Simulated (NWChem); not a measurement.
**A workflow on the pair CH2ClNO···CH2BN**

Aim: a single-point energy (singlet C2H4BClN2O, M06-2X/3-21G), then a single-point energy (singlet CH2ClNO, M06-2X/3-21G), then the energy (singlet CH2BN, M06-2X/3-21G), then a single-point energy (singlet CH2ClNO, M06-2X/3-21G), then a single-point energy (singlet CH2BN, M06-2X/3-21G) of C2H4BClN2O and its partners. 

The results are computed with NWChem 7.3.0.

### Step 1. Starting point

The species is C2H4BClN2O (11 atoms), meant as a singlet with charge 0. The two molecules were placed rigidly side by side, at 1 times their contact distance; the pair isn't optimised.

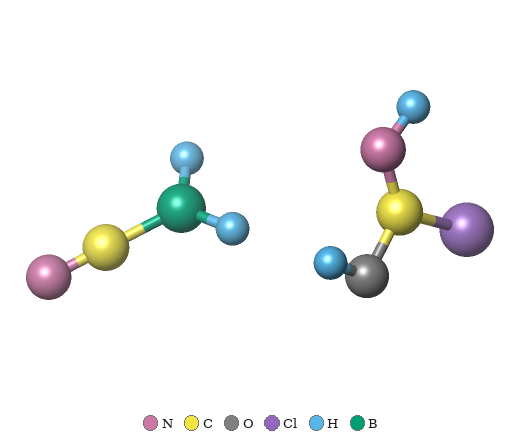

Viewed from a chosen angle; nitrogen pink, carbon yellow, oxygen grey, chlorine purple, hydrogen blue, boron teal.

### Step 2. A single-point energy at M06-2X/3-21G (run 1)

Contents of calc.nw:

```
start calc
title "C2H4BClN2O energy"
memory total 2200 mb
geometry noautosym nocenter noautoz
  N     0.247080    1.016250   -0.292300
  C    -0.137020   -0.142350   -0.022000
  O     0.538880   -0.980350    0.758100
  Cl   -1.593420   -0.905650   -0.581600
  H    -0.389620    1.516250   -0.899500
  H     1.334080   -0.504150    1.037300
  B    -0.273580    1.300100    3.827220
  C     0.358490    1.144560    5.202590
  N     0.837900    1.026450    6.245560
  H    -1.169140    2.069630    3.690580
  H     0.144860    0.648180    2.925820
end
basis spherical bse
  * library 3-21G
end
dft
  xc m06-2x
  mult 1
  grid fine
  convergence energy 1e-08
  iterations 100
  mulliken
  noprint "final vectors analysis"
end
task dft
```

Command:

```
$ nwchem calc.nw > calc.out
```

The program printed:

```text
[...]
          Wavefunction type:  closed shell.
          No. of atoms     :    11
          No. of electrons :    60
[...]
          Charge           :     0
          Spin multiplicity:     1
[...]
          AO basis - number of functions:    75
[...]
              XC Information
              --------------
                       M06-2X Method XC Functional
                     Hartree-Fock (Exact) Exchange  0.540
                        M06-2X Exchange Functional  1.000
                      M06-2X Correlation Potential  1.000
[...]
 d= 0,ls=0.0,diis     1   -744.1656810912 -1.02D+03  2.20D-02  1.38D+00     1.0
[...]
 d= 0,ls=0.0,diis    12   -744.3597930426 -1.45D-09  3.21D-07  1.87D-09     8.6
         Total DFT energy =     -744.359793042614
      One electron energy =    -1573.214861596813
           Coulomb energy =      616.898251449040
    Exchange-Corr. energy =      -66.677348382957
 Nuclear repulsion energy =      278.634165488116
[...]
      Total Density - Mulliken Population Analysis
     ---------------------------------------------
    Atom       Charge   Shell Charges
 -----------   ------   -------------------------------------------------------
    1 N    7     7.59   1.99  0.40  1.81  1.39  2.01
    2 C    6     5.73   1.99  0.43  1.59  0.63  1.10
    3 O    8     8.56   1.99  0.43  2.12  1.50  2.53
    4 Cl  17    16.83   2.00  1.96  5.90  1.17  3.08  0.78  1.93
    5 H    1     0.69   0.45  0.24
    6 H    1     0.59   0.42  0.18
    7 B    5     4.68   1.99  0.44  1.23  0.55  0.47
    8 C    6     6.05   1.99  0.43  1.64  0.78  1.22
    9 N    7     7.36   1.99  0.43  1.67  1.50  1.75
   10 H    1     0.95   0.46  0.49
[...]
```

Run time: 9.3 s. Hardware: 1 thread of AMD EPYC 9R45 (Zen 5), shared host; peak memory 0.12 GiB.

### Step 3. CH2ClNO: the energy at M06-2X/3-21G (run 2)

Contents of m1.nw:

```
start m1
title "CH2ClNO M06-2X"
memory total 2200 mb
charge 0

geometry units bohr noautosym nocenter noautoz
  N    0.46691353   1.92043417  -0.55236695
  C   -0.25893027  -0.26900251  -0.04157397
  O    1.01833561  -1.85259301   1.43260138
  Cl  -3.01112740  -1.71143046  -1.09906471
  H   -0.73627509   2.86529724  -1.69980865
  H    2.52104583  -0.95270543   1.96021291
end

basis spherical bse
  * library 3-21G
end

dft
  xc m06-2x
  grid fine
  convergence energy 1e-08
  maxiter 100
  mulliken
  noprint "final vectors analysis"
end

task dft energy
```

Command:

```
$ nwchem m1.nw > m1.out
```

The program printed:

```text
[...]
          Wavefunction type:  closed shell.
          No. of atoms     :     6
          No. of electrons :    40
[...]
          Charge           :     0
          Spin multiplicity:     1
[...]
          AO basis - number of functions:    44
[...]
              XC Information
              --------------
                       M06-2X Method XC Functional
                     Hartree-Fock (Exact) Exchange  0.540
                        M06-2X Exchange Functional  1.000
                      M06-2X Correlation Potential  1.000
[...]
 d= 0,ls=0.0,diis     1   -626.0714175831 -7.80D+02  3.21D-02  9.77D-01     0.4
[...]
 d= 0,ls=0.0,diis    10   -626.2023883616 -7.40D-09  3.35D-06  1.50D-08     2.8
         Total DFT energy =     -626.202388361595
      One electron energy =    -1166.524444834447
           Coulomb energy =      436.467470216150
    Exchange-Corr. energy =      -49.749878054815
 Nuclear repulsion energy =      153.604464311517
[...]
      Total Density - Mulliken Population Analysis
     ---------------------------------------------
    Atom       Charge   Shell Charges
 -----------   ------   -------------------------------------------------------
    1 N    7     7.59   1.99  0.40  1.81  1.39  2.01
    2 C    6     5.73   1.99  0.43  1.59  0.63  1.10
    3 O    8     8.56   1.99  0.43  2.13  1.49  2.53
    4 Cl  17    16.83   2.00  1.96  5.90  1.17  3.08  0.78  1.94
    5 H    1     0.70   0.45  0.24
    6 H    1     0.60   0.42  0.18
[...]
```

Wall time 3.6 s (1 thread of AMD EPYC 9R45 (Zen 5), shared host); peak memory 0.12 GiB.

### Step 4. CH2BN: the energy at M06-2X/3-21G (run 3)

Contents of work.nw:

```
echo
start work
memory 2200 mb

geometry units bohr noautosym nocenter noautoz
  B  -0.51699127  2.45683293  7.23239762
  C   0.67744792  2.16290493  9.83147024
  N   1.58340152  1.93970938 11.80239789
  H  -2.20935440  3.91103388  6.97418544
  H   0.27374573  1.22488268  5.52899849
end

basis spherical bse
  * library 3-21G
end

dft
  xc m06-2x
  grid fine
  convergence energy 1e-08
  iterations 100
  mulliken
  print low
end

task dft
```

Command:

```
$ nwchem work.nw > work.out
```

The program printed:

```text
[...]
 d= 0,ls=0.0,diis     1   -118.0925041280 -1.64D+02  2.66D-02  4.02D-01     0.2
[...]
 d= 0,ls=0.0,diis     8   -118.1551316609  2.31D-09  4.50D-06  6.96D-08     1.1
         Total DFT energy =     -118.155131660891
      One electron energy =     -249.353609813032
           Coulomb energy =      101.919822412982
    Exchange-Corr. energy =      -16.928540543091
 Nuclear repulsion energy =       46.207196282251
[...]
      Total Density - Mulliken Population Analysis
     ---------------------------------------------
    Atom       Charge   Shell Charges
 -----------   ------   -------------------------------------------------------
    1 B    5     4.70   1.99  0.44  1.23  0.56  0.48
    2 C    6     6.05   1.99  0.43  1.64  0.78  1.21
    3 N    7     7.36   1.99  0.43  1.67  1.50  1.75
    4 H    1     0.95   0.46  0.49
    5 H    1     0.95   0.46  0.49
[...]
```

Wall time 1.7 s (1 thread of AMD EPYC 9R45 (Zen 5), shared host); peak memory 0.12 GiB.

### Step 5. CH2ClNO among ghost functions: a single-point energy at M06-2X/3-21G (with ghost functions) (run 4)

Contents of ch2clno.nw:

```
start ch2clno
title "CH2ClNO"
memory 2200 mb
charge 0

geometry units au noautosym nocenter noautoz
  N   0.46691353  1.92043417 -0.55236695
  C  -0.25893027 -0.26900251 -0.04157397
  O   1.01833561 -1.85259301  1.43260138
  Cl -3.01112740 -1.71143046 -1.09906471
  H  -0.73627509  2.86529724 -1.69980865
  H   2.52104583 -0.95270543  1.96021291
  bqB     -0.516991     2.456833     7.232398
  bqC      0.677448     2.162905     9.831470
  bqN      1.583402     1.939709    11.802398
  bqH     -2.209354     3.911034     6.974185
  bqH      0.273746     1.224883     5.528998
end

basis spherical bse
  N library 3-21G
  C library 3-21G
  O library 3-21G
  Cl library 3-21G
  H library 3-21G
  bqB library B 3-21G
  bqC library C 3-21G
  bqN library N 3-21G
  bqH library H 3-21G
end

dft
  xc m06-2x
  mult 1
  grid fine
  convergence energy 1e-08
  maxiter 100
  mulliken
  noprint "final vectors analysis"
end

task dft energy
```

Command:

```
$ nwchem ch2clno.nw > ch2clno.out
```

The program printed:

```text
[...]
          Wavefunction type:  closed shell.
          No. of atoms     :    11
          No. of electrons :    40
[...]
          Charge           :     0
          Spin multiplicity:     1
[...]
          AO basis - number of functions:    75
[...]
              XC Information
              --------------
                       M06-2X Method XC Functional
                     Hartree-Fock (Exact) Exchange  0.540
                        M06-2X Exchange Functional  1.000
                      M06-2X Correlation Potential  1.000
[...]
 d= 0,ls=0.0,diis     1   -626.0731176340 -7.80D+02  1.89D-02  9.77D-01     0.9
[...]
 d= 0,ls=0.0,diis    10   -626.2041992778 -7.32D-09  1.95D-06  1.60D-08     6.7
         Total DFT energy =     -626.204199277820
      One electron energy =    -1166.492132358282
           Coulomb energy =      436.430032432694
    Exchange-Corr. energy =      -49.746563663749
 Nuclear repulsion energy =      153.604464311517
[...]
      Total Density - Mulliken Population Analysis
     ---------------------------------------------
    Atom       Charge   Shell Charges
 -----------   ------   -------------------------------------------------------
    1 N    7     7.59   1.99  0.40  1.81  1.39  2.01
    2 C    6     5.72   1.99  0.43  1.59  0.63  1.10
    3 O    8     8.56   1.99  0.43  2.12  1.50  2.53
    4 Cl  17    16.83   2.00  1.96  5.90  1.17  3.08  0.78  1.94
    5 H    1     0.69   0.45  0.24
    6 H    1     0.59   0.42  0.18
    7 X    0    -0.00  -0.00 -0.00 -0.00 -0.00  0.00
    8 X    0     0.00  -0.00 -0.00 -0.00  0.00  0.00
    9 X    0     0.00  -0.00 -0.00 -0.00 -0.00  0.00
   10 X    0    -0.00   0.00 -0.00
[...]
```

It took 7.5 s on 1 thread of AMD EPYC 9R45 (Zen 5), shared host; peak memory 0.12 GiB.

### Step 6. CH2BN among ghost functions: the energy at M06-2X/3-21G (with ghost functions) (run 5)

Contents of ch2bn.nw:

```
START ch2bn
TITLE "CH2BN M06-2X"
memory 2200 mb
charge 0
GEOMETRY units au noautosym nocenter noautoz
  B     -0.51699127     2.45683293     7.23239762
  C      0.67744792     2.16290493     9.83147024
  N      1.58340152     1.93970938    11.80239789
  H     -2.20935440     3.91103388     6.97418544
  H      0.27374573     1.22488268     5.52899849
  bqN      0.466914     1.920434    -0.552367
  bqC     -0.258930    -0.269003    -0.041574
  bqO      1.018336    -1.852593     1.432601
  bqCl    -3.011127    -1.711430    -1.099065
  bqH     -0.736275     2.865297    -1.699809
  bqH      2.521046    -0.952705     1.960213
END
BASIS spherical bse
  B library 3-21G
  C library 3-21G
  N library 3-21G
  H library 3-21G
  bqN library N 3-21G
  bqC library C 3-21G
  bqO library O 3-21G
  bqCl library Cl 3-21G
  bqH library H 3-21G
END
DFT
  xc m06-2x
  grid fine
  convergence energy 1e-08
  maxiter 100
  mulliken
  noprint "final vectors analysis"
END
TASK dft energy
```

Command:

```
$ nwchem ch2bn.nw > ch2bn.out
```

The program printed:

```text
[...]
          Wavefunction type:  closed shell.
          No. of atoms     :    11
          No. of electrons :    20
[...]
          Charge           :     0
          Spin multiplicity:     1
[...]
          AO basis - number of functions:    75
[...]
              XC Information
              --------------
                       M06-2X Method XC Functional
                     Hartree-Fock (Exact) Exchange  0.540
                        M06-2X Exchange Functional  1.000
                      M06-2X Correlation Potential  1.000
[...]
 d= 0,ls=0.0,diis     1   -118.0925690436 -1.64D+02  1.10D-02  4.03D-01     0.8
[...]
 d= 0,ls=0.0,diis     8   -118.1552647936  1.42D-09  1.95D-06  6.92D-08     4.9
         Total DFT energy =     -118.155264793613
      One electron energy =     -249.349474618949
           Coulomb energy =      101.914960940133
    Exchange-Corr. energy =      -16.927947397048
 Nuclear repulsion energy =       46.207196282251
[...]
      Total Density - Mulliken Population Analysis
     ---------------------------------------------
    Atom       Charge   Shell Charges
 -----------   ------   -------------------------------------------------------
    1 B    5     4.70   1.99  0.44  1.23  0.56  0.48
    2 C    6     6.05   1.99  0.43  1.64  0.78  1.21
    3 N    7     7.36   1.99  0.43  1.67  1.50  1.75
    4 H    1     0.95   0.46  0.49
    5 H    1     0.95   0.46  0.49
    6 X    0     0.00  -0.00 -0.00 -0.00  0.00  0.00
    7 X    0     0.00  -0.00 -0.00  0.00  0.00  0.00
    8 X    0     0.00  -0.00 -0.00 -0.00  0.00  0.00
    9 X    0     0.00   0.00  0.00  0.00 -0.00 -0.00  0.00  0.00
   10 X    0     0.00  -0.00  0.00
[...]
```

It took 5.7 s on 1 thread of AMD EPYC 9R45 (Zen 5), shared host; peak memory 0.12 GiB.

### Step 7. Results

| quantity | value |
| --- | --- |
| run 1, M06-2X/3-21G: total energy | -744.35979 Eh |
| run 1, M06-2X/3-21G: dipole moment | 2.80 D |
| CH2ClNO: total energy | -626.20239 Eh |
| CH2ClNO: dipole moment | 1.19 D |
| CH2BN: total energy | -118.15513 Eh |
| CH2ClNO among ghost functions: total energy | -626.20420 Eh |
| CH2ClNO among ghost functions: dipole moment | 1.17 D |
| CH2BN among ghost functions: total energy | -118.15526 Eh |
| CH2BN among ghost functions: dipole moment | 2.55 D |
| interaction energy of the rigid parts CH2ClNO and CH2BN (parts in their own basis; closest atoms 2.51 Å apart) | -0.062 eV |
| interaction energy of the rigid parts CH2ClNO and CH2BN (parts in the whole basis, counterpoise; closest atoms 2.51 Å apart) | -0.009 eV |

**Reading.** The interaction energy of the rigid parts CH2ClNO and CH2BN (parts in their own basis; closest atoms 2.51 Å apart) is −0.06 eV (−6.0 kJ/mol): the parts attract. Without counterpoise this holds the superposition error of the basis. The interaction energy of the rigid parts CH2ClNO and CH2BN (parts in the whole basis, counterpoise; closest atoms 2.51 Å apart) is −0.01 eV (−0.2 kcal/mol). The basis-set superposition error is 5.1 kJ/mol. Mulliken charges (CH2ClNO) run from -0.59 on N1 to +0.40 on H6; they depend strongly on the basis. Mulliken charges (CH2BN) run from -0.36 on N3 to +0.30 on B1; they depend strongly on the basis.
